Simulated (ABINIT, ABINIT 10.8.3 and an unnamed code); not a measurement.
# Excitons of NaI (Fm-3m): kernels and approximations

Wanted: excitons and ε₂ of NaI (Fm-3m), with cost.

Calculated with ABINIT 10.8.3 and the unnamed code; PBE and many-body steps on it, plane waves.

## Step 1: Set-up

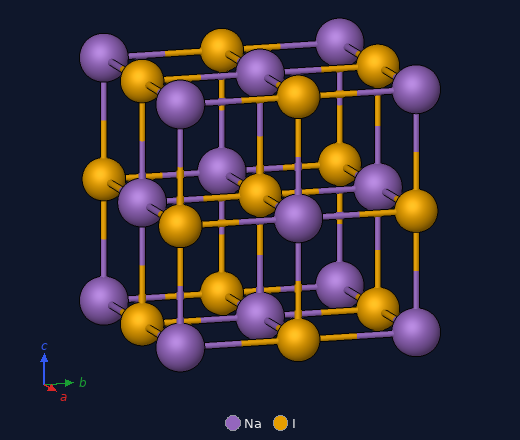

Start, viewed slightly off an axis; sodium purple, iodine orange. This picture shows the conventional cell, with its axes. Some periodic images of atoms are drawn too.

The cell and positions come from the Crystallography Open Database and are kept as given unless a step says otherwise. Spin-orbit coupling is left out unless a step names it.

## Step 2: Empty states on the mesh, 4×4×4 mesh, 58 bands

This step: ABINIT 10.8.3; DFT, PBE, plane waves, norm-conserving pseudopotentials.

The sums over transitions need many empty states on a uniform mesh; this step solves for them.

The input, run.abi:

```
acell 3*1.0 Angstrom
rprim 
  0.000000000000 3.236400000000 3.236400000000
  3.236400000000 -0.000000000000 3.236400000000
  3.236400000000 3.236400000000 -0.000000000000
ntypat 2
znucl 11 53
natom 2
typat 1 2
xred 
  0.000000000000 0.000000000000 0.000000000000
  0.500000000000 0.500000000000 0.500000000000
pp_dirpath "pseudos"
pseudos "Na.upf, I.upf"
ecut 38
ngkpt 4 4 4
nshiftk 1
shiftk 0 0 0
kptopt 1
chksymbreak 0
iscf -2
irdden 1
istwfk *1
nband 58
nbdbuf 4
tolwfr 1e-09
nstep 60
prtvol 0
indata_prefix "in"
outdata_prefix "out"
tmpdata_prefix "tmp"
```

Started as:

```sh
$ OMP_NUM_THREADS=1 mpirun -n 4 abinit run.abi > log
```

Numbers of over 12 decimals in the logs are rounded to 6 here.

Output:

```text
.Version 10.8.3 of ABINIT. v10.8.2 released Aug 2026.

 Symmetries : space group Fm -3 m (#225); Bravais cF (face-center cubic)
[... echo of the input left out ...]
== DATASET  1 ==================================================================
-   mpi_nproc: 4, omp_nthreads: 1 (-1 if OMP is not activated)

--- !DatasetInfo
iteration_state: {dtset: 1, }
dimensions: {natom: 2, nkpt: 8, mband: 58, nsppol: 1, nspinor: 1, nspden: 1, mpw: 5124, }
cutoff_energies: {ecut:  38.0, pawecutdg:  -1.0, }
[...]
1.27619    1.27619    1.27619    1.30917    1.30917    1.30917    1.31176    1.31176
   1.31176    1.36630    1.36630    1.36630    1.42893    1.42893    1.44655    1.44655
   1.44655    1.45720
 prteigrs : prtvol=0 or 1, do not print more k-points.

== END DATASET(S) ==============================================================
================================================================================

 -outvars: echo values of variables after computation  --------
            nband          58
             nkpt           8
          spgroup         225
 [... the other variables as echoed above ...]

 Calculation completed.
```

Wall time 16 s (4 MPI ranks of Arm Neoverse V1, shared host); peak memory 0.31 GiB.

Numbers from this step:

- gap: 3.639 eV
- k of the valence top: 0, 0, 0
- k of the conduction bottom: 0, 0, 0
- least direct gap: 3.639 eV
- k points computed: 8
- lowest point of the top converged band, above the valence top: 38.78 eV

On this mesh the gap is 3.639 eV.

The density comes from a self-consistent run that is not shown.

## Step 3: Screening, 4×4×4 mesh, 54 bands, screening to 98 eV

The RPA dielectric matrix is built and inverted for each q.

This step: RPA screening on PBE, plane waves, norm-conserving pseudopotentials.

run.abi: that of step 2 with these lines changed.

```diff
@@ -20,10 +20,11 @@
 chksymbreak 0
-iscf -2
-irdden 1
 istwfk *1
-nband 58
-nbdbuf 4
-tolwfr 1e-09
-nstep 60
-prtvol 0
+occopt 1
+irdwfk 1
+optdriver 3
+nband 54
+ecuteps 3.6
+inclvkb 2
+awtr 1
+symchi 1
 indata_prefix "in"
```

Output:

```text
.Version 10.8.3 of ABINIT. v10.8.2 released Aug 2026.

 Symmetries : space group Fm -3 m (#225); Bravais cF (face-center cubic)
[... echo of the input left out ...]
== DATASET  1 ==================================================================
-   mpi_nproc: 4, omp_nthreads: 1 (-1 if OMP is not activated)

--- !DatasetInfo
iteration_state: {dtset: 1, }
dimensions: {natom: 2, nkpt: 8, mband: 54, nsppol: 1, nspinor: 1, nspden: 1, mpw: 5124, }
cutoff_energies: {ecut:  38.0, pawecutdg:  -1.0, }
[...]
--------------------------------------------------------------------------------
[... chi0 elements left out ...]
 For q-point:  0.000010 0.000020 0.000030
  dielectric constant =   3.2290
  dielectric constant without local fields =   3.9287

  Average fulfillment of the sum rule on Im[epsilon] for q-point    1 :     51.19  [%]
[... wings left out ...]
  q-point number  2        q = ( 0.250000, 0.000000, 0.000000) [r.l.u.]
--------------------------------------------------------------------------------
[... chi0 elements left out ...]
  Average fulfillment of the sum rule on Im[epsilon] for q-point    2 :     63.55  [%]

 [... 6 further q-points ...]
```

Run time: 10 s. Hardware: 4 MPI ranks; peak memory 0.76 GiB; 41 s of CPU time.

This step gave:

```yaml
eps_infinity_with_local_fields_on_this_mesh_along_the_program_s_q_direction: 3.229
the_same_without_local_fields: 3.929
plasma_frequency: 18.04 eV
plane_waves_in_the_screening_matrix: 169
```

Local fields lower ε∞ by 18 %.

## Step 4: Self-energy, 4×4×4 mesh, 54 bands, screening to 98 eV

The self-energy is evaluated for the states that the input lists, and the levels follow from it, in one-shot runs by the linearised quasiparticle equation.

This step: G0W0 on PBE, plane waves, norm-conserving pseudopotentials.

run.abi: that of step 3 with these lines changed.

```diff
@@ -23,8 +23,15 @@
 irdwfk 1
-optdriver 3
+optdriver 4
 nband 54
+gwcalctyp 0
+ecutsigx 38
+symsigma 1
+nkptgw 1
+kptgw 
+  0.0000000000 0.0000000000 0.0000000000
+bdgw 
+  6 12
 ecuteps 3.6
-inclvkb 2
-awtr 1
-symchi 1
+irdscr 1
+ppmodel 1
 indata_prefix "in"
```

Output:

```text
.Version 10.8.3 of ABINIT. v10.8.2 released Aug 2026.

 Symmetries : space group Fm -3 m (#225); Bravais cF (face-center cubic)
[... echo of the input left out ...]
== DATASET  1 ==================================================================
-   mpi_nproc: 4, omp_nthreads: 1 (-1 if OMP is not activated)

--- !DatasetInfo
iteration_state: {dtset: 1, }
dimensions: {natom: 2, nkpt: 8, mband: 54, nsppol: 1, nspinor: 1, nspden: 1, mpw: 5124, }
cutoff_energies: {ecut:  38.0, pawecutdg:  -1.0, }
[...]
10   8.073  -7.141  -3.086  -3.086   0.829  -0.206  -6.337   0.804   8.877
       11   8.073  -7.141  -3.086  -3.086   0.829  -0.206  -6.337   0.804   8.877
       12   8.073  -7.141  -3.086  -3.086   0.829  -0.206  -6.337   0.804   8.877

== END DATASET(S) ==============================================================
================================================================================

 -outvars: echo values of variables after computation  --------
           etotal      0.0000000000E+00
            nband          54
             nkpt           8
          spgroup         225
 [... the other variables as echoed above ...]

 Calculation completed.
```

Wall time 4.1 s (4 MPI ranks); peak memory 0.68 GiB; 16 s of CPU time.

This step gave:

- G0W0 gap on the points computed: 5.389 eV
- starting gap on the mesh: 3.639 eV
- k of the valence top: 0, 0, 0
- k of the conduction bottom: 0, 0, 0
- least direct G0W0 gap on the computed points: 5.389 eV

The gap on the mesh goes from 3.64 eV to 5.39 eV, a correction of +1.75 eV.

The gap opens by 1.750 eV; the next steps shift the empty bands rigidly by 1.750 eV.

## Step 5: Excitons

Optical absorption needs the electron-hole interaction, solved here in a basis of vertical transitions on the mesh.

This step: Bethe-Salpeter equation on PBE with a scissors shift, plane waves, norm-conserving pseudopotentials.

run.abi: that of step 4 with these lines changed.

```diff
@@ -23,15 +23,17 @@
 irdwfk 1
-optdriver 4
-nband 54
-gwcalctyp 0
-ecutsigx 38
-symsigma 1
-nkptgw 1
-kptgw 
-  0.0000000000 0.0000000000 0.0000000000
-bdgw 
-  6 12
+optdriver 99
+bs_calctype 1
+mbpt_sciss 1.750 eV
+bs_loband 6
+nband 12
+bs_exchange_term 1
+bs_coulomb_term 11
+bs_coupling 0
+bs_algorithm 1
+bs_freq_mesh 0 11 0.1 eV
+zcut 0.15 eV
 ecuteps 3.6
+ecutwfn 19
+inclvkb 2
 irdscr 1
-ppmodel 1
 indata_prefix "in"
```

Output:

```text
.Version 10.8.3 of ABINIT. v10.8.2 released Aug 2026.

 Symmetries : space group Fm -3 m (#225); Bravais cF (face-center cubic)
[... echo of the input left out ...]
== DATASET  1 ==================================================================
-   mpi_nproc: 4, omp_nthreads: 1 (-1 if OMP is not activated)

--- !DatasetInfo
iteration_state: {dtset: 1, }
dimensions: {natom: 2, nkpt: 8, mband: 12, nsppol: 1, nspinor: 1, nspden: 1, mpw: 1837, }
cutoff_energies: {ecut:  19.0, pawecutdg:  -1.0, }
electrons: {nelect:   1.60000000E+01, charge:   0.00000000E+00, occopt:   1.00000000E+00, tsmear:   1.00000000E-02, }

 Exciton: Calculation of dielectric properties by solving the Bethe-Salpeter equation
 in frequency domain and reciprocal space on a transitions basis set.
 Based on a program developed by L. Reining, V. Olevano, F. Sottile,
 S. Albrecht, and G. Onida. Incorporated in ABINIT by M. Giantomassi.

.Using double precision arithmetic ; gwpc =  8

[... cell and pseudopotentials left out ...]
--------------------------------------------------------------------------------

 ==== K-mesh for the wavefunctions ====
 Number of points in the irreducible wedge :     8
[... list of points left out ...]
 Together with 48 symmetry operations and time-reversal symmetry
 yields    64 points in the full Brillouin Zone.

 ==== Q-mesh for the screening function ====
 Number of points in the irreducible wedge :     8
[... list of points left out ...]
 Together with 48 symmetry operations and time-reversal symmetry
 yields    64 points in the full Brillouin Zone.

 vcoul_init : cutoff-mode = AUXILIARY_FUNCTION
 q-points for optical limit:   1
     1)      0.000010    0.000020    0.000030
 setmesh: FFT mesh size selected  =    25x   25x   25
          total number of points  =        15625

 ==== Fundamental parameters for the solution of the Bethe-Salpeter equation: ====
 Algorithm: Direct diagonalization.
 Dimension of the v, W matrices,  npweps  = 169
 Cutoff for the wavefunctions,    npwwfn  = 1837
 Number of k-points in the IBZ,   nkibz   = 8
 Highest empty band included,     nband   = 12
 === Spin UP ===
 Number of resonant transitions          768
 Lowest occupied state                   6
 Highest occupied state                  8
 Lowest unoccupied state                 9
 Highest unoccupied state                12
 Minimum frequency [eV]           Emin    =   0.00
 Maximum frequency [eV]           Emax    =  11.00
 Frequency step [eV]              dE      =   0.10
 Lorentzian broadening [eV]       eta     =   0.15
 RPA L0 with KS energies and KS wavefunctions
 Scissors operator energy [eV] =          1.75
 Local fields effects (v term) included
 Excitonic effects (W term) included
 Full W_GG' included
 W is read from an external SCR file
 Resonant-only calculation (Hermitian case)

 Calculating epsilon_Macro(q-->0,w), along the following directions:
 q = (  1.123959  0.000000  0.000000) [r.l.u.]
 q = (  0.000000  1.123959  0.000000) [r.l.u.]
 q = (  0.000000  0.000000  1.123959) [r.l.u.]
 q = (  0.000000  0.973377  0.973377) [r.l.u.]
 q = (  0.973377  0.000000  0.973377) [r.l.u.]
 q = (  0.973377  0.973377  0.000000) [r.l.u.]
 Number of electrons calculated from density =   15.9693; Expected =   16.0000
 average of density, n =  0.034904
 r_s =    1.8982
 omega_plasma =   18.0215 [eV]

. Writing resonant excitonic Hamiltonian on file out_BSR; file size=   0.00 [Gb].
 Direct diagonalization of the resonant excitonic Hamiltonian, Matrix size= 768
. Using LAPACK sequential version.
 Excitonic eigenvalues in eV up to n=   32
   4.58567   4.58715   4.58751   5.75692   5.77412   5.77779   6.03453   6.04435
   6.04475   6.06107   6.06218   6.06231   6.06675   6.06813   6.07351   6.07481
   6.11787   6.11813   6.11871   6.15120   6.18603   6.18919   6.22779   6.23599
   6.23948   6.37473   6.37482   6.38446   6.38691   6.38786   6.38853   6.38898

 First excitonic eigenvalue=    4.59 [eV]
 Last  excitonic eigenvalue=   14.27 [eV]

 GW  direct gap       5.39  0.00 [eV]
 EXC direct gap       4.59  0.00 [eV]
 EXC binding energy   0.80  0.00 [eV]

 Excitonic eigenvalues up to the GW energy gap [eV]
  1 (  4.59  0.00)
  2 (  4.59  0.00)
  3 (  4.59  0.00)

 Macroscopic dielectric function:
 omega [eV] <KS_RPA_nlf>  <GW_RPA_nlf>  <BSE>
   0.0000   3.5998   0.0000   3.0366   0.0000   3.3644   0.0000
   0.1000   3.6005   0.0021   3.0370   0.0010   3.3650   0.0017
   0.2000   3.6026   0.0043   3.0379   0.0019   3.3666   0.0033
   0.3000   3.6062   0.0064   3.0395   0.0029   3.3694   0.0050
   0.4000   3.6112   0.0086   3.0417   0.0038   3.3733   0.0067
   0.5000   3.6177   0.0109   3.0446   0.0048   3.3783   0.0084
   0.6000   3.6256   0.0131   3.0481   0.0058   3.3844   0.0101
   0.7000   3.6351   0.0155   3.0523   0.0068   3.3918   0.0119
   0.8000   3.6462   0.0179   3.0571   0.0078   3.4003   0.0138
   0.9000   3.6589   0.0204   3.0627   0.0088   3.4101   0.0156

 Writing KS-RPA macroscopic dielectric function without local fields to file: out_RPA_NLF_MDF
 Writing GW-RPA macroscopic dielectric function without local fields to file: out_GW_NLF_MDF
 Writing EXC Macroscopic dielectric function to file: out_EXC_MDF

== END DATASET(S) ==============================================================
================================================================================

 -outvars: echo values of variables after computation  --------
           etotal      0.0000000000E+00
            nband          12
             nkpt           8
          spgroup         225
 [... the other variables as echoed above ...]

 Calculation completed.
```

Run time: 17 s. Hardware: 4 MPI ranks; peak memory 0.38 GiB.

This step gave:

| Quantity | Value |
| --- | --- |
| direct gap of the transition levels | 5.389 eV |
| transitions in the window | 768 |
| first strong exciton (over a fiftieth of the strongest listed) | 4.586 eV |
| lowest state | 4.586 eV |
| binding of the lowest state below the direct gap | 0.8033 eV |
| Coulomb term of one mesh cell | 0.7765 eV |

The binding is 1.0 times the screened Coulomb term of one mesh cell (0.78 eV), so it is not shown settled.

The lowest state lies at 4.586 eV, 0.803 eV under the direct gap.

Lines within 3 meV are set at the lowest of them, and the highest group, which the list may cut short, is left out; lines within 3 meV are set at the lowest of them, and the highest group, which the list may cut short, is left out. Lines of the exciton spectrum (strongest = 100):

```tsv
position (eV)	lines merged	oscillator strength, relative
4.586	3	100
5.757	1	85
5.774	1	82
5.778	1	80
6.035	1	0.0
6.044	2	0.0
6.061	3	0.0
```

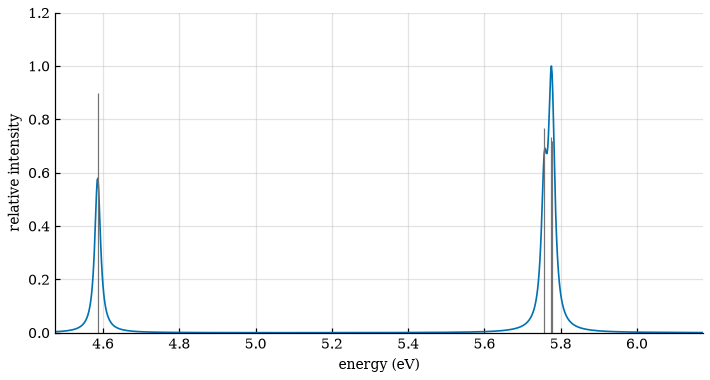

The exciton spectrum, broadened with Lorentzians of width 0.018 eV; bars mark the lines.

The ε₂ has structure finer than the step of the table below, so its rows give means over 0.5 eV, whole bins alone (the curve runs from 0 to 10.9 eV). Peaks (eV: height): BSE 4.60: 5.05, 5.80: 11.9, 7.00: 6.96, 8.90: 5.04, 9.90: 4.78; no electron-hole interaction 5.40: 2.16, 6.80: 6.40, 7.80: 9.86, 8.20: 7.10, 9.50: 6.15; Kohn-Sham, no shift 3.60: 2.02, 5.10: 6.75, 6.00: 10.2, 6.50: 7.22, 7.80: 5.99, 8.80: 5.84.

Mean over the three Cartesian directions of q; broadening 0.15 eV; transition window only. Limits: finite bands, cutoff and mesh; no spin-orbit coupling; exciton not shown settled in the k mesh. Table of ε₂ by photon energy; means over each step:

```tsv
photon energy (eV)	BSE	no electron-hole interaction	Kohn-Sham, no shift
0.5	0.00847	0.00482	0.0109
1.0	0.0177	0.00989	0.0231
1.5	0.0288	0.0156	0.0384
2.0	0.0434	0.0222	0.0605
2.5	0.0649	0.0306	0.100
3.0	0.101	0.0417	0.220
3.5	0.181	0.0579	1.21
4.0	0.500	0.0850	0.720
4.5	3.03	0.146	0.818
5.0	1.42	0.506	4.50
5.5	4.56	1.32	4.98
6.0	5.93	0.560	7.49
6.5	2.98	2.04	6.07
7.0	5.22	5.57	3.53
7.5	4.02	6.00	4.43
8.0	2.25	7.15	5.56
8.5	2.83	4.63	5.13
9.0	4.19	3.65	4.01
9.5	3.81	5.28	2.17
10.0	3.89	5.44	0.994
10.5	3.28	4.94	0.384
```

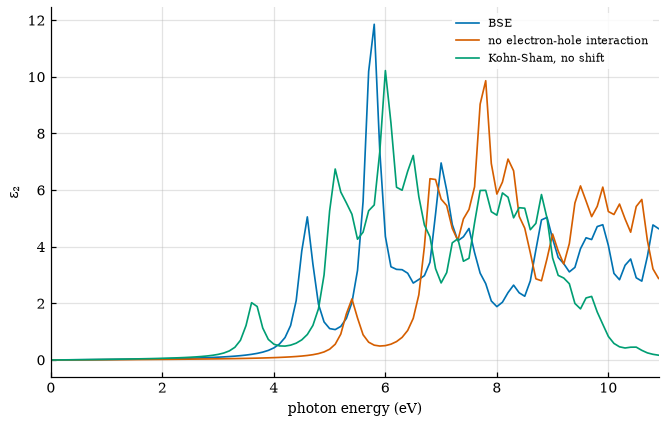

ε₂ against photon energy.

## Step 6: Triplet (no exchange term)

run.abi: that of step 5 with these lines changed.

```diff
@@ -27,4 +27,4 @@
 bs_loband 6
-nband 12
-bs_exchange_term 1
+nband 10
+bs_exchange_term 0
 bs_coulomb_term 11
@@ -32,3 +32,3 @@
 bs_algorithm 1
-bs_freq_mesh 0 11 0.1 eV
+bs_freq_mesh 0 9 0.05 eV
 zcut 0.15 eV
```

Output:

```text
.Version 10.8.3 of ABINIT. v10.8.2 released Aug 2026.

 Symmetries : space group Fm -3 m (#225); Bravais cF (face-center cubic)
[... echo of the input left out ...]
== DATASET  1 ==================================================================
-   mpi_nproc: 4, omp_nthreads: 1 (-1 if OMP is not activated)

--- !DatasetInfo
iteration_state: {dtset: 1, }
dimensions: {natom: 2, nkpt: 8, mband: 10, nsppol: 1, nspinor: 1, nspden: 1, mpw: 1837, }
cutoff_energies: {ecut:  19.0, pawecutdg:  -1.0, }
electrons: {nelect:   1.60000000E+01, charge:   0.00000000E+00, occopt:   1.00000000E+00, tsmear:   1.00000000E-02, }

 Exciton: Calculation of dielectric properties by solving the Bethe-Salpeter equation
 in frequency domain and reciprocal space on a transitions basis set.
 Based on a program developed by L. Reining, V. Olevano, F. Sottile,
 S. Albrecht, and G. Onida. Incorporated in ABINIT by M. Giantomassi.

.Using double precision arithmetic ; gwpc =  8

[... cell and pseudopotentials left out ...]
--------------------------------------------------------------------------------

 ==== K-mesh for the wavefunctions ====
 Number of points in the irreducible wedge :     8
[... list of points left out ...]
 Together with 48 symmetry operations and time-reversal symmetry
 yields    64 points in the full Brillouin Zone.

 ==== Q-mesh for the screening function ====
 Number of points in the irreducible wedge :     8
[... list of points left out ...]
 Together with 48 symmetry operations and time-reversal symmetry
 yields    64 points in the full Brillouin Zone.

 vcoul_init : cutoff-mode = AUXILIARY_FUNCTION
 q-points for optical limit:   1
     1)      0.000010    0.000020    0.000030
 setmesh: FFT mesh size selected  =    25x   25x   25
[...]
q = (  0.973377  0.973377  0.000000) [r.l.u.]
 Number of electrons calculated from density =   15.9693; Expected =   16.0000
 average of density, n =  0.034904
 r_s =    1.8982
 omega_plasma =   18.0215 [eV]

. Writing resonant excitonic Hamiltonian on file out_BSR; file size=   0.00 [Gb].
 Direct diagonalization of the resonant excitonic Hamiltonian, Matrix size= 384
. Using LAPACK sequential version.
 Excitonic eigenvalues in eV up to n=   32
   4.56586   4.56752   4.56801   5.69640   5.71457   5.71985   6.03375   6.04697
   6.04832   6.05579   6.05710   6.06542   6.06613   6.06673   6.07989   6.08041
   6.11290   6.11325   6.11381   6.16226   6.17709   6.18015   6.19689   6.22493
   6.22968   6.36866   6.36908   6.38157   6.38389   6.38477   6.38527   6.39258

 First excitonic eigenvalue=    4.57 [eV]
 Last  excitonic eigenvalue=   10.66 [eV]

 GW  direct gap       5.39  0.00 [eV]
 EXC direct gap       4.57  0.00 [eV]
 EXC binding energy   0.82  0.00 [eV]

 Excitonic eigenvalues up to the GW energy gap [eV]
  1 (  4.57  0.00)
  2 (  4.57  0.00)
  3 (  4.57  0.00)

 Macroscopic dielectric function:
 omega [eV] <KS_RPA_nlf>  <GW_RPA_nlf>  <BSE>
   0.0000   3.0460   0.0000   2.5762   0.0000   2.9749   0.0000
   0.0500   3.0461   0.0010   2.5763   0.0004   2.9751   0.0008
   0.1000   3.0466   0.0019   2.5765   0.0008   2.9755   0.0017
[...]
0.4000   3.0562   0.0077   2.5806   0.0033   2.9839   0.0068
   0.4500   3.0589   0.0087   2.5818   0.0037   2.9862   0.0076

 Writing KS-RPA macroscopic dielectric function without local fields to file: out_RPA_NLF_MDF
 Writing GW-RPA macroscopic dielectric function without local fields to file: out_GW_NLF_MDF
 Writing EXC Macroscopic dielectric function to file: out_EXC_MDF

== END DATASET(S) ==============================================================
================================================================================

 -outvars: echo values of variables after computation  --------
           etotal      0.0000000000E+00
            nband          10
             nkpt           8
          spgroup         225
 [... the other variables as echoed above ...]

 Calculation completed.
```

Wall time 5.9 s (4 MPI ranks); peak memory 0.35 GiB.

The lowest triplet lies at 4.566 eV; without spin-orbit coupling triplets are dark, so no spectrum is read.

(Continued in part 2 of 3.)

[Paths, hosts, dates, memory and timing lines, banners, echoed tables and standing remarks are left out of the program output.]

[Logs are printed without paths, hosts, clocks, repeated set-up lines and the standing remarks that a program may print on its own settings, such as how far it seeks lower states.]

[Runs of the session that timed out or met a known fault of the program may be left out.]

[Hosts, paths, dates, database ids (printed as entryN), source tags and the programs' standing remarks are cut or masked in the printed files.]

[G0W0 gaps are taken among the corrected bands and points alone; a level outside them can change the order at an edge.]

[Where the unnamed code stands beside ABINIT at settings called matched, ABINIT's density can come from a denser mesh and the files from another edition; pairs whose starting gaps differed by over 0.03 eV were left out, so agreement reads better than it is.]
